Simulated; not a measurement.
**ZnSi3N: a trial structure relaxed**

The task: take a trial cell of ZnSi3N to zero force and stress.

Program: an electronic-structure code. Level of theory: DFT PBE, scalar-relativistic, plane waves, PAW. These are calculated values, not measurements.

1 further run of the same task is left out (it didn't finish).

## (1) The system as given

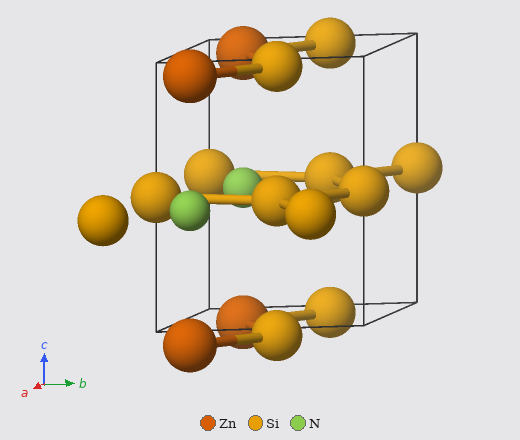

The starting structure, seen slightly off an axis (zinc orange, silicon amber, nitrogen green). 2×1×1 cells are drawn. Atoms on the faces are drawn again on the opposite ones.

As a file:

```
CELL_PARAMETERS angstrom
4.29311 0.00000 0.00000
-2.14656 3.71795 0.00000
0.00000 0.00000 5.39428
ATOMIC_POSITIONS crystal
Zn 0.66667 0.33333 0.00000
Si 0.33333 0.66667 0.50000
Si 0.33333 0.66667 0.00000
Si 0.00000 0.00000 0.50000
N 0.66667 0.33333 0.50000
```

The cell is invented: random cell by space group and Wyckoff sites (P-6m2, No. 187). Its size is a rough estimate.

## (2) The guess as it stands, on a coarse mesh

The input, input.yaml:

```yaml
crystal:
  lattice:
    - [4.29311468, 0.0, 0.0]
    - [-2.14655734, 3.71794637, 0.0]
    - [0.0, 0.0, 5.3942837]
  atoms:
    - { symbol: Zn, position: [0.66666667, 0.33333333, 0.0] }
    - { symbol: Si, position: [0.33333333, 0.66666667, 0.5] }
    - { symbol: Si, position: [0.33333333, 0.66666667, 0.0] }
    - { symbol: Si, position: [0.0, 0.0, 0.5] }
    - { symbol: "N", position: [0.66666667, 0.33333333, 0.5] }
basis:
  ecutwfc: 420
kpoints:
  mp_grid: { grid: [6, 6, 4] }
hamiltonian:
  xc: pbe
scf:
  occupations: { method: gaussian, width: 0.1 }
  lower_state_search: "off"
output:
  forces: true
  stress: true
  eigenvalues: true
```

Launch:

```console
> dft run input.yaml --threads 1 --pin off --max-ram 2560MiB --backend cpu --events-out ev --progress --plain --runs-dir out
```

The log of the run (excerpt; [...] marks lines left out):

```text
[...]
SCF converged after 8 iterations
Free energy (F): -5605.348197 eV
[...]
E sigma→0 (E₀):  -5605.342074 eV
Entropy (-TS):   -0.012246 eV (-2.449 meV/atom)
Fermi energy:    6.634607 eV
[...]
--- Forces (eV/Å), atoms counted from 1 ---
  atom   1  Zn     0.00000000     0.00000000     0.00000000
  atom   2  Si     0.00000000     0.00000000     0.00000000
  atom   3  Si     0.00000000    -0.00000000     0.00000000
  atom   4  Si    -0.00000000    -0.00000000    -0.00000000
  atom   5  N     -0.00000000     0.00000000     0.00000000
[...]
--- Stress (GPa, compression-positive) ---
       -8.312317       0.000000      -0.000000
        0.000000      -8.312317       0.000000
       -0.000000       0.000000      -7.595259
  P = ⅓ Tr σ = -8.0733 GPa (-80.733 kbar)
--- Band table (eV; the first three rows and the last of 21) ---
  k-point 0: bands = ["-7.6694", "-2.3905", "-0.0893", "-0.0893", "-0.0516", "0.1984", "0.1984", "0.7378", "1.5056", "3.1846", "3.1846", "4.4961", "4.4961", "4.9633", "6.4850", "8.0675", "8.0675", "9.5681", "10.0234", "11.9652"]
[...]
```

Wall time 5.7 s (1 thread of Intel Xeon at 2.70GHz, shared host); peak memory 0.34 GiB.

Read-out: pressure -8.1 GPa, largest force 0.00 eV/Å, gap on this mesh none (metal). A cheap, loose relaxation comes first.

## (3) Spin check on a coarse mesh

Changes to input.yaml since step 2:

```diff
@@ -10,3 +10,3 @@
     - { symbol: Si, position: [0.0, 0.0, 0.5] }
-    - { symbol: "N", position: [0.66666667, 0.33333333, 0.5] }
+    - { symbol: "N", position: [0.66666667, 0.33333333, 0.5], spin: 1.0 }
 basis:
@@ -24 +24,4 @@
   eigenvalues: true
+  populations: true
+magnetization:
+  spin_polarized: true
```

Launch:

```console
> dft run input.yaml --threads 1 --pin off --max-ram 2560MiB --backend cpu --events-out ev --progress --plain --runs-dir out
```

The log of the run (excerpt; [...] marks lines left out):

```text
[...]
SCF converged after 19 iterations
Magnetization: 0.0000 μB (14.5000 up, 14.5000 down)
Absolute magnetization: 0.0000 μB (∫|ρ↑−ρ↓|, with the PAW one-centre terms)
Spin contamination: 0.0000 ħ² per cell (⟨S²⟩ above its minimum at these occupations)
[...]
  k-point 0 ↑: bands = ["-7.6694", "-2.3906", "-0.0894", "-0.0894", "-0.0517", "0.1983", "0.1983", "0.7378", "1.5056", "3.1846", "3.1846", "4.4962", "4.4962", "4.9633", "6.4850", "8.0675", "8.0675", "9.5681", "10.0234", "11.9652"]
[...]
--- Löwdin populations: 5 sites ---
  site symbol       q [e]    m [muB]
     0     Zn     10.8605    -0.0000
     1     Si      3.7223     0.0000
     2     Si      4.7374     0.0000
     3     Si      3.5850    -0.0000
     4      N      5.7097     0.0000
  spilling = 0.013283 (of n_electrons = 29.000000)
```

It took 16 s on 1 thread of Intel Xeon at 2.70GHz, shared host; peak memory 0.38 GiB.

Site by site:

```
atom  Löwdin electrons
 Zn1             10.86
 Si2              3.72
 Si3              4.74
 Si4              3.58
  N5              5.71
```

The Löwdin counts miss 0.39 of the 29 electrons, which the atomic orbitals do not span, so they are no charges.

The same cell is solved with trial moments on N. The largest site moment that stays is 0.00 μB and the cell's total 0.00 μB. The workflow keeps spin only above 0.25 μB on a site, so the next run goes without spin.

[end of part 1 of 4]
